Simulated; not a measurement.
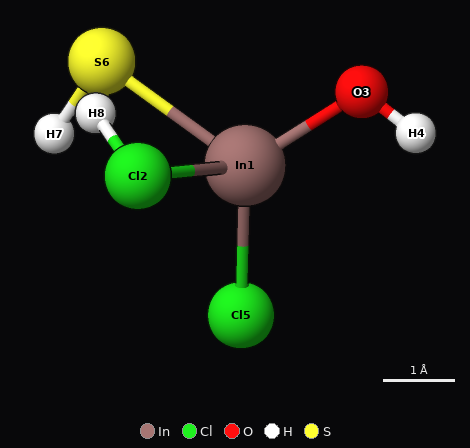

Fig. 1: The structure as given in the input (ball-and-stick view, seen at a tilt; atoms are numbered from 1 in the order of the input). Sticks mark near contacts.

InH₃SCl₂O: molecular dynamics (part 1 of 3)

InH₃SCl₂O, computed with RKS B3LYP-D4/def2-SVP.

It belongs to a series of runs on one base structure; here: dynamics from the highest image of the converged band. Figures and captions count atoms from 1; the log counts them from 0 in places.

**Input**
```yaml
crystal:
  periodic: [false, false, false]
  atoms:
    - { symbol: In, position_ang: [-0.034493, 0.435028, -0.137145] }
    - { symbol: Cl, position_ang: [-0.173915, 0.045849, 2.49577] }
    - { symbol: O, position_ang: [1.800485, -0.052227, -0.751268] }
    - { symbol: H, position_ang: [1.818767, -0.927414, -1.16579] }
    - { symbol: Cl, position_ang: [-2.050772, -0.347363, -1.077354] }
    - { symbol: S, position_ang: [-0.18329, 2.767116, 0.867446] }
    - { symbol: H, position_ang: [-1.533316, 2.799244, 0.749595] }
    - { symbol: H, position_ang: [-0.209666, 1.508666, 2.103947] }
basis:
  gaussian: { orbitals: def2-SVP }
hamiltonian:
  xc: b3lyp
  dispersion: d4
md:
  timestep: 0.5
  n_steps: 200
  ensemble: nve
  temperature: 100.0
  initial_velocities: maxwell_boltzmann
  seed: 7999
```

Machine: 4 threads of Intel Xeon (Sapphire Rapids), 64 GiB of memory available, shared host.

Launched with:
```bash
dft run input.yaml --threads 4 --pin off --max-ram 5120MiB --backend cpu --events-out ev --progress --plain --runs-dir out
```

**The program's output**
```
Engine: dft, x86_64-unknown-linux-gnu
Functional definition: B3LYP
  parameter a0 = 0.2
  parameter ax = 0.72
  parameter ac = 0.81
  exchange = (1 - a0 - ax)*slater_x + ax*b88_x + a0*exact_x
  correlation = (1 - ac)*vwn_rpa_c + ac*lyp_c
1181 factors; integrals over basis functions are off by at most 2.3e-4 eV
mean field evaluation 1: about -43136.5878 eV, gradient 5.8e1 eV
mean field evaluation 2: about -43074.0953 eV, gradient 1.6e2 eV
mean field evaluation 4: about -43142.9544 eV, gradient 1.2e1 eV
mean field evaluation 8: about -43143.3227 eV, gradient 1.2e-1 eV
mean field evaluation 16: about -43143.3227 eV, gradient 1.9e-5 eV
mean field -43143.32269955 eV, -1585.4878656140 hartree, gradient 1.9e-5 eV, S^2 0.000000; 0 other end points of the search recorded, 0 dependent functions left out
the calculation of the forces begins
reference -43143.32297939 eV, -1585.4878758979 hartree; 41, 41 occupied and 68, 68 virtual orbitals, 1181 factors
md step     0: t =     0.00 fs  T =   100.0 K  F+E_penalty+E_count = -43143.72393494 eV  E_kin = 0.077556 eV  conserved = -43143.64637894 eV  (27 SCF iters)
these checks for a lower state are left out or cut short: starts, cluster_reference, orbital_swaps, neighbouring_geometries, increment
1181 factors; integrals over basis functions are off by at most 2.2e-4 eV
mean field -43143.32245920 eV, -1585.4878567814 hartree, gradient 1.1e-5 eV, S^2 0.000000; 0 other end points of the search recorded, 0 dependent functions left out
the calculation of the forces begins
reference -43143.32273907 eV, -1585.4878670662 hartree; 41, 41 occupied and 68, 68 virtual orbitals, 1181 factors
md step     1: t =     0.50 fs  T =    99.6 K  F+E_penalty+E_count = -43143.72359468 eV  E_kin = 0.077219 eV  conserved = -43143.64637546 eV  (24 SCF iters)
[... from here on the SCF iterations and repeated set-up lines of each step are left out, up to the last step ...]
md step     2: t =     1.00 fs  T =    98.4 K  F+E_penalty+E_count = -43143.72266689 eV  E_kin = 0.076301 eV  conserved = -43143.64636596 eV  (24 SCF iters)
md step     3: t =     1.50 fs  T =    96.6 K  F+E_penalty+E_count = -43143.72129999 eV  E_kin = 0.074947 eV  conserved = -43143.64635295 eV  (24 SCF iters)
md step     4: t =     2.00 fs  T =    94.6 K  F+E_penalty+E_count = -43143.71969790 eV  E_kin = 0.073358 eV  conserved = -43143.64633983 eV  (24 SCF iters)
md step     5: t =     2.50 fs  T =    92.5 K  F+E_penalty+E_count = -43143.71806705 eV  E_kin = 0.071737 eV  conserved = -43143.64633005 eV  (24 SCF iters)
md step     6: t =     3.00 fs  T =    90.6 K  F+E_penalty+E_count = -43143.71656338 eV  E_kin = 0.070238 eV  conserved = -43143.64632555 eV  (24 SCF iters)
md step     7: t =     3.50 fs  T =    88.9 K  F+E_penalty+E_count = -43143.71525752 eV  E_kin = 0.068931 eV  conserved = -43143.64632690 eV  (23 SCF iters)
md step     8: t =     4.00 fs  T =    87.4 K  F+E_penalty+E_count = -43143.71412647 eV  E_kin = 0.067794 eV  conserved = -43143.64633289 eV  (23 SCF iters)
md step     9: t =     4.50 fs  T =    86.0 K  F+E_penalty+E_count = -43143.71307413 eV  E_kin = 0.066733 eV  conserved = -43143.64634113 eV  (24 SCF iters)
md step    10: t =     5.00 fs  T =    84.6 K  F+E_penalty+E_count = -43143.71197140 eV  E_kin = 0.065623 eV  conserved = -43143.64634850 eV  (24 SCF iters)
md step    11: t =     5.50 fs  T =    83.0 K  F+E_penalty+E_count = -43143.71070238 eV  E_kin = 0.064350 eV  conserved = -43143.64635268 eV  (24 SCF iters)
md step    12: t =     6.00 fs  T =    81.0 K  F+E_penalty+E_count = -43143.70920063 eV  E_kin = 0.062848 eV  conserved = -43143.64635254 eV  (24 SCF iters)
md step    13: t =     6.50 fs  T =    78.8 K  F+E_penalty+E_count = -43143.70746732 eV  E_kin = 0.061119 eV  conserved = -43143.64634819 eV  (24 SCF iters)
md step    14: t =     7.00 fs  T =    76.4 K  F+E_penalty+E_count = -43143.70557011 eV  E_kin = 0.059229 eV  conserved = -43143.64634071 eV  (24 SCF iters)
md step    15: t =     7.50 fs  T =    73.9 K  F+E_penalty+E_count = -43143.70362711 eV  E_kin = 0.057296 eV  conserved = -43143.64633151 eV  (24 SCF iters)
md step    16: t =     8.00 fs  T =    71.5 K  F+E_penalty+E_count = -43143.70178368 eV  E_kin = 0.055461 eV  conserved = -43143.64632225 eV  (24 SCF iters)
md step    17: t =     8.50 fs  T =    69.5 K  F+E_penalty+E_count = -43143.70018672 eV  E_kin = 0.053872 eV  conserved = -43143.64631444 eV  (23 SCF iters)
md step    18: t =     9.00 fs  T =    67.9 K  F+E_penalty+E_count = -43143.69896020 eV  E_kin = 0.052651 eV  conserved = -43143.64630943 eV  (23 SCF iters)
md step    19: t =     9.50 fs  T =    66.9 K  F+E_penalty+E_count = -43143.69818344 eV  E_kin = 0.051875 eV  conserved = -43143.64630825 eV  (23 SCF iters)
md step    20: t =    10.00 fs  T =    66.5 K  F+E_penalty+E_count = -43143.69787435 eV  E_kin = 0.051563 eV  conserved = -43143.64631152 eV  (23 SCF iters)
md step    21: t =    10.50 fs  T =    66.6 K  F+E_penalty+E_count = -43143.69798072 eV  E_kin = 0.051662 eV  conserved = -43143.64631898 eV  (23 SCF iters)
md step    22: t =    11.00 fs  T =    67.1 K  F+E_penalty+E_count = -43143.69838423 eV  E_kin = 0.052055 eV  conserved = -43143.64632945 eV  (28 SCF iters)
md step    23: t =    11.50 fs  T =    67.8 K  F+E_penalty+E_count = -43143.69891950 eV  E_kin = 0.052579 eV  conserved = -43143.64634084 eV  (24 SCF iters)
md step    24: t =    12.00 fs  T =    68.4 K  F+E_penalty+E_count = -43143.69940737 eV  E_kin = 0.053057 eV  conserved = -43143.64635052 eV  (24 SCF iters)
md step    25: t =    12.50 fs  T =    68.8 K  F+E_penalty+E_count = -43143.69969652 eV  E_kin = 0.053341 eV  conserved = -43143.64635597 eV  (24 SCF iters)
md step    26: t =    13.00 fs  T =    68.8 K  F+E_penalty+E_count = -43143.69970283 eV  E_kin = 0.053347 eV  conserved = -43143.64635558 eV  (24 SCF iters)
md step    27: t =    13.50 fs  T =    68.4 K  F+E_penalty+E_count = -43143.69943447 eV  E_kin = 0.053085 eV  conserved = -43143.64634958 eV  (24 SCF iters)
md step    28: t =    14.00 fs  T =    67.9 K  F+E_penalty+E_count = -43143.69899080 eV  E_kin = 0.052652 eV  conserved = -43143.64633921 eV  (24 SCF iters)
md step    29: t =    14.50 fs  T =    67.3 K  F+E_penalty+E_count = -43143.69853602 eV  E_kin = 0.052208 eV  conserved = -43143.64632783 eV  (24 SCF iters)
md step    30: t =    15.00 fs  T =    67.0 K  F+E_penalty+E_count = -43143.69824903 eV  E_kin = 0.051930 eV  conserved = -43143.64631910 eV  (24 SCF iters)
md step    31: t =    15.50 fs  T =    67.0 K  F+E_penalty+E_count = -43143.69826802 eV  E_kin = 0.051952 eV  conserved = -43143.64631594 eV  (24 SCF iters)
md step    32: t =    16.00 fs  T =    67.5 K  F+E_penalty+E_count = -43143.69864686 eV  E_kin = 0.052328 eV  conserved = -43143.64631874 eV  (24 SCF iters)
md step    33: t =    16.50 fs  T =    68.4 K  F+E_penalty+E_count = -43143.69934170 eV  E_kin = 0.053015 eV  conserved = -43143.64632695 eV  (24 SCF iters)
md step    34: t =    17.00 fs  T =    69.5 K  F+E_penalty+E_count = -43143.70022667 eV  E_kin = 0.053889 eV  conserved = -43143.64633761 eV  (24 SCF iters)
md step    35: t =    17.50 fs  T =    70.6 K  F+E_penalty+E_count = -43143.70113766 eV  E_kin = 0.054790 eV  conserved = -43143.64634733 eV  (24 SCF iters)
md step    36: t =    18.00 fs  T =    71.7 K  F+E_penalty+E_count = -43143.70192489 eV  E_kin = 0.055572 eV  conserved = -43143.64635323 eV  (24 SCF iters)
md step    37: t =    18.50 fs  T =    72.4 K  F+E_penalty+E_count = -43143.70249780 eV  E_kin = 0.056144 eV  conserved = -43143.64635383 eV  (25 SCF iters)
md step    38: t =    19.00 fs  T =    72.9 K  F+E_penalty+E_count = -43143.70284895 eV  E_kin = 0.056500 eV  conserved = -43143.64634893 eV  (25 SCF iters)
md step    39: t =    19.50 fs  T =    73.1 K  F+E_penalty+E_count = -43143.70305466 eV  E_kin = 0.056714 eV  conserved = -43143.64634037 eV  (24 SCF iters)
md step    40: t =    20.00 fs  T =    73.4 K  F+E_penalty+E_count = -43143.70325274 eV  E_kin = 0.056923 eV  conserved = -43143.64632999 eV  (24 SCF iters)
md step    41: t =    20.50 fs  T =    73.9 K  F+E_penalty+E_count = -43143.70361115 eV  E_kin = 0.057291 eV  conserved = -43143.64632001 eV  (24 SCF iters)
md step    42: t =    21.00 fs  T =    74.8 K  F+E_penalty+E_count = -43143.70429359 eV  E_kin = 0.057982 eV  conserved = -43143.64631208 eV  (24 SCF iters)
md step    43: t =    21.50 fs  T =    76.2 K  F+E_penalty+E_count = -43143.70543173 eV  E_kin = 0.059124 eV  conserved = -43143.64630769 eV  (24 SCF iters)
md step    44: t =    22.00 fs  T =    78.4 K  F+E_penalty+E_count = -43143.70710465 eV  E_kin = 0.060798 eV  conserved = -43143.64630701 eV  (24 SCF iters)
md step    45: t =    22.50 fs  T =    81.3 K  F+E_penalty+E_count = -43143.70933001 eV  E_kin = 0.063020 eV  conserved = -43143.64631031 eV  (24 SCF iters)
md step    46: t =    23.00 fs  T =    84.8 K  F+E_penalty+E_count = -43143.71206151 eV  E_kin = 0.065744 eV  conserved = -43143.64631739 eV  (28 SCF iters)
md step    47: t =    23.50 fs  T =    88.8 K  F+E_penalty+E_count = -43143.71519478 eV  E_kin = 0.068868 eV  conserved = -43143.64632725 eV  (24 SCF iters)
md step    48: t =    24.00 fs  T =    93.2 K  F+E_penalty+E_count = -43143.71858277 eV  E_kin = 0.072244 eV  conserved = -43143.64633848 eV  (24 SCF iters)
md step    49: t =    24.50 fs  T =    97.6 K  F+E_penalty+E_count = -43143.72206009 eV  E_kin = 0.075711 eV  conserved = -43143.64634903 eV  (24 SCF iters)
md step    50: t =    25.00 fs  T =   102.0 K  F+E_penalty+E_count = -43143.72547524 eV  E_kin = 0.079119 eV  conserved = -43143.64635631 eV  (24 SCF iters)
md step    51: t =    25.50 fs  T =   106.2 K  F+E_penalty+E_count = -43143.72872581 eV  E_kin = 0.082367 eV  conserved = -43143.64635890 eV  (28 SCF iters)
md step    52: t =    26.00 fs  T =   110.1 K  F+E_penalty+E_count = -43143.73178288 eV  E_kin = 0.085427 eV  conserved = -43143.64635610 eV  (28 SCF iters)
md step    53: t =    26.50 fs  T =   113.9 K  F+E_penalty+E_count = -43143.73469857 eV  E_kin = 0.088349 eV  conserved = -43143.64634957 eV  (28 SCF iters)
md step    54: t =    27.00 fs  T =   117.6 K  F+E_penalty+E_count = -43143.73758569 eV  E_kin = 0.091244 eV  conserved = -43143.64634166 eV  (28 SCF iters)
md step    55: t =    27.50 fs  T =   121.5 K  F+E_penalty+E_count = -43143.74057753 eV  E_kin = 0.094242 eV  conserved = -43143.64633586 eV  (28 SCF iters)
md step    56: t =    28.00 fs  T =   125.6 K  F+E_penalty+E_count = -43143.74377522 eV  E_kin = 0.097441 eV  conserved = -43143.64633466 eV  (28 SCF iters)
md step    57: t =    28.50 fs  T =   130.1 K  F+E_penalty+E_count = -43143.74720408 eV  E_kin = 0.100864 eV  conserved = -43143.64633967 eV  (24 SCF iters)
md step    58: t =    29.00 fs  T =   134.7 K  F+E_penalty+E_count = -43143.75079106 eV  E_kin = 0.104441 eV  conserved = -43143.64634999 eV  (24 SCF iters)
md step    59: t =    29.50 fs  T =   139.3 K  F+E_penalty+E_count = -43143.75437589 eV  E_kin = 0.108012 eV  conserved = -43143.64636356 eV  (28 SCF iters)
md step    60: t =    30.00 fs  T =   143.6 K  F+E_penalty+E_count = -43143.75774851 eV  E_kin = 0.111372 eV  conserved = -43143.64637670 eV  (28 SCF iters)
md step    61: t =    30.50 fs  T =   147.4 K  F+E_penalty+E_count = -43143.76070407 eV  E_kin = 0.114318 eV  conserved = -43143.64638616 eV  (28 SCF iters)
md step    62: t =    31.00 fs  T =   150.5 K  F+E_penalty+E_count = -43143.76309427 eV  E_kin = 0.116704 eV  conserved = -43143.64638983 eV  (24 SCF iters)
md step    63: t =    31.50 fs  T =   152.8 K  F+E_penalty+E_count = -43143.76486055 eV  E_kin = 0.118473 eV  conserved = -43143.64638737 eV  (24 SCF iters)
md step    64: t =    32.00 fs  T =   154.3 K  F+E_penalty+E_count = -43143.76604042 eV  E_kin = 0.119660 eV  conserved = -43143.64638003 eV  (24 SCF iters)
md step    65: t =    32.50 fs  T =   155.2 K  F+E_penalty+E_count = -43143.76674854 eV  E_kin = 0.120378 eV  conserved = -43143.64637007 eV  (24 SCF iters)
md step    66: t =    33.00 fs  T =   155.7 K  F+E_penalty+E_count = -43143.76714208 eV  E_kin = 0.120782 eV  conserved = -43143.64635986 eV  (24 SCF iters)
md step    67: t =    33.50 fs  T =   156.1 K  F+E_penalty+E_count = -43143.76738340 eV  E_kin = 0.121032 eV  conserved = -43143.64635124 eV  (24 SCF iters)
md step    68: t =    34.00 fs  T =   156.4 K  F+E_penalty+E_count = -43143.76761089 eV  E_kin = 0.121266 eV  conserved = -43143.64634514 eV  (27 SCF iters)
md step    69: t =    34.50 fs  T =   156.8 K  F+E_penalty+E_count = -43143.76792352 eV  E_kin = 0.121582 eV  conserved = -43143.64634164 eV  (24 SCF iters)
md step    70: t =    35.00 fs  T =   157.4 K  F+E_penalty+E_count = -43143.76837881 eV  E_kin = 0.122038 eV  conserved = -43143.64634034 eV  (23 SCF iters)
md step    71: t =    35.50 fs  T =   158.2 K  F+E_penalty+E_count = -43143.76899979 eV  E_kin = 0.122660 eV  conserved = -43143.64634024 eV  (23 SCF iters)
md step    72: t =    36.00 fs  T =   159.2 K  F+E_penalty+E_count = -43143.76978815 eV  E_kin = 0.123447 eV  conserved = -43143.64634067 eV  (23 SCF iters)
md step    73: t =    36.50 fs  T =   160.4 K  F+E_penalty+E_count = -43143.77073823 eV  E_kin = 0.124398 eV  conserved = -43143.64634056 eV  (23 SCF iters)
md step    74: t =    37.00 fs  T =   161.8 K  F+E_penalty+E_count = -43143.77185353 eV  E_kin = 0.125515 eV  conserved = -43143.64633886 eV  (23 SCF iters)
md step    75: t =    37.50 fs  T =   163.5 K  F+E_penalty+E_count = -43143.77316318 eV  E_kin = 0.126829 eV  conserved = -43143.64633463 eV  (23 SCF iters)
md step    76: t =    38.00 fs  T =   165.6 K  F+E_penalty+E_count = -43143.77473643 eV  E_kin = 0.128409 eV  conserved = -43143.64632738 eV  (23 SCF iters)
md step    77: t =    38.50 fs  T =   168.1 K  F+E_penalty+E_count = -43143.77669014 eV  E_kin = 0.130373 eV  conserved = -43143.64631739 eV  (23 SCF iters)
md step    78: t =    39.00 fs  T =   171.3 K  F+E_penalty+E_count = -43143.77918353 eV  E_kin = 0.132877 eV  conserved = -43143.64630606 eV  (23 SCF iters)
md step    79: t =    39.50 fs  T =   175.5 K  F+E_penalty+E_count = -43143.78239564 eV  E_kin = 0.136100 eV  conserved = -43143.64629574 eV  (23 SCF iters)
md step    80: t =    40.00 fs  T =   180.8 K  F+E_penalty+E_count = -43143.78648746 eV  E_kin = 0.140198 eV  conserved = -43143.64628960 eV  (23 SCF iters)
md step    81: t =    40.50 fs  T =   187.3 K  F+E_penalty+E_count = -43143.79155508 eV  E_kin = 0.145265 eV  conserved = -43143.64629033 eV  (23 SCF iters)
md step    82: t =    41.00 fs  T =   195.1 K  F+E_penalty+E_count = -43143.79758911 eV  E_kin = 0.151290 eV  conserved = -43143.64629879 eV  (23 SCF iters)
md step    83: t =    41.50 fs  T =   203.9 K  F+E_penalty+E_count = -43143.80445689 eV  E_kin = 0.158143 eV  conserved = -43143.64631410 eV  (23 SCF iters)
md step    84: t =    42.00 fs  T =   213.5 K  F+E_penalty+E_count = -43143.81191626 eV  E_kin = 0.165583 eV  conserved = -43143.64633364 eV  (23 SCF iters)
md step    85: t =    42.50 fs  T =   223.5 K  F+E_penalty+E_count = -43143.81966121 eV  E_kin = 0.173308 eV  conserved = -43143.64635295 eV  (23 SCF iters)
md step    86: t =    43.00 fs  T =   233.4 K  F+E_penalty+E_count = -43143.82739006 eV  E_kin = 0.181023 eV  conserved = -43143.64636739 eV  (23 SCF iters, 3 dispersion substeps)
md step    87: t =    43.50 fs  T =   243.1 K  F+E_penalty+E_count = -43143.83487538 eV  E_kin = 0.188501 eV  conserved = -43143.64637399 eV  (23 SCF iters, 3 dispersion substeps)
md step    88: t =    44.00 fs  T =   252.3 K  F+E_penalty+E_count = -43143.84201321 eV  E_kin = 0.195642 eV  conserved = -43143.64637165 eV  (23 SCF iters, 3 dispersion substeps)
md step    89: t =    44.50 fs  T =   261.1 K  F+E_penalty+E_count = -43143.84883926 eV  E_kin = 0.202477 eV  conserved = -43143.64636182 eV  (23 SCF iters, 3 dispersion substeps)
md step    90: t =    45.00 fs  T =   269.7 K  F+E_penalty+E_count = -43143.85550667 eV  E_kin = 0.209159 eV  conserved = -43143.64634784 eV  (23 SCF iters, 3 dispersion substeps)
md step    91: t =    45.50 fs  T =   278.4 K  F+E_penalty+E_count = -43143.86223367 eV  E_kin = 0.215900 eV  conserved = -43143.64633400 eV  (23 SCF iters, 3 dispersion substeps)
md step    92: t =    46.00 fs  T =   287.4 K  F+E_penalty+E_count = -43143.86923684 eV  E_kin = 0.222913 eV  conserved = -43143.64632424 eV  (27 SCF iters, 3 dispersion substeps)
md step    93: t =    46.50 fs  T =   297.0 K  F+E_penalty+E_count = -43143.87666908 eV  E_kin = 0.230348 eV  conserved = -43143.64632124 eV  (23 SCF iters, 3 dispersion substeps)
md step    94: t =    47.00 fs  T =   307.2 K  F+E_penalty+E_count = -43143.88457771 eV  E_kin = 0.238252 eV  conserved = -43143.64632577 eV  (23 SCF iters, 3 dispersion substeps)
md step    95: t =    47.50 fs  T =   317.9 K  F+E_penalty+E_count = -43143.89289203 eV  E_kin = 0.246555 eV  conserved = -43143.64633673 eV  (23 SCF iters, 3 dispersion substeps)
md step    96: t =    48.00 fs  T =   328.9 K  F+E_penalty+E_count = -43143.90144069 eV  E_kin = 0.255089 eV  conserved = -43143.64635154 eV  (23 SCF iters, 3 dispersion substeps)
md step    97: t =    48.50 fs  T =   339.9 K  F+E_penalty+E_count = -43143.90999187 eV  E_kin = 0.263625 eV  conserved = -43143.64636693 eV  (23 SCF iters, 3 dispersion substeps)
md step    98: t =    49.00 fs  T =   350.6 K  F+E_penalty+E_count = -43143.91830502 eV  E_kin = 0.271925 eV  conserved = -43143.64637964 eV  (23 SCF iters, 3 dispersion substeps)
md step    99: t =    49.50 fs  T =   360.8 K  F+E_penalty+E_count = -43143.92618221 eV  E_kin = 0.279795 eV  conserved = -43143.64638705 eV  (23 SCF iters, 3 dispersion substeps)
md step   100: t =    50.00 fs  T =   370.2 K  F+E_penalty+E_count = -43143.93350950 eV  E_kin = 0.287122 eV  conserved = -43143.64638757 eV  (23 SCF iters, 3 dispersion substeps)
md step   101: t =    50.50 fs  T =   379.0 K  F+E_penalty+E_count = -43143.94028217 eV  E_kin = 0.293901 eV  conserved = -43143.64638103 eV  (23 SCF iters, 3 dispersion substeps)
md step   102: t =    51.00 fs  T =   387.1 K  F+E_penalty+E_count = -43143.94660879 eV  E_kin = 0.300241 eV  conserved = -43143.64636778 eV  (23 SCF iters, 3 dispersion substeps)
md step   103: t =    51.50 fs  T =   395.0 K  F+E_penalty+E_count = -43143.95269702 eV  E_kin = 0.306346 eV  conserved = -43143.64635102 eV  (23 SCF iters, 3 dispersion substeps)
md step   104: t =    52.00 fs  T =   402.9 K  F+E_penalty+E_count = -43143.95881351 eV  E_kin = 0.312480 eV  conserved = -43143.64633399 eV  (23 SCF iters, 3 dispersion substeps)
md step   105: t =    52.50 fs  T =   411.2 K  F+E_penalty+E_count = -43143.96523068 eV  E_kin = 0.318910 eV  conserved = -43143.64632023 eV  (23 SCF iters, 3 dispersion substeps)
md step   106: t =    53.00 fs  T =   420.2 K  F+E_penalty+E_count = -43143.97216668 eV  E_kin = 0.325853 eV  conserved = -43143.64631331 eV  (23 SCF iters, 3 dispersion substeps)
md step   107: t =    53.50 fs  T =   429.9 K  F+E_penalty+E_count = -43143.97973144 eV  E_kin = 0.333416 eV  conserved = -43143.64631542 eV  (23 SCF iters, 3 dispersion substeps)
md step   108: t =    54.00 fs  T =   440.4 K  F+E_penalty+E_count = -43143.98789436 eV  E_kin = 0.341568 eV  conserved = -43143.64632609 eV  (23 SCF iters, 3 dispersion substeps)
```

The B3LYP-D4/def2-SVP dynamics run behind this (8 atoms in its input) took 5.2 min of wall time on 4 threads of Intel Xeon Platinum 8488C (Sapphire Rapids). The machine was shared, so the time is rough. The program was a development build.
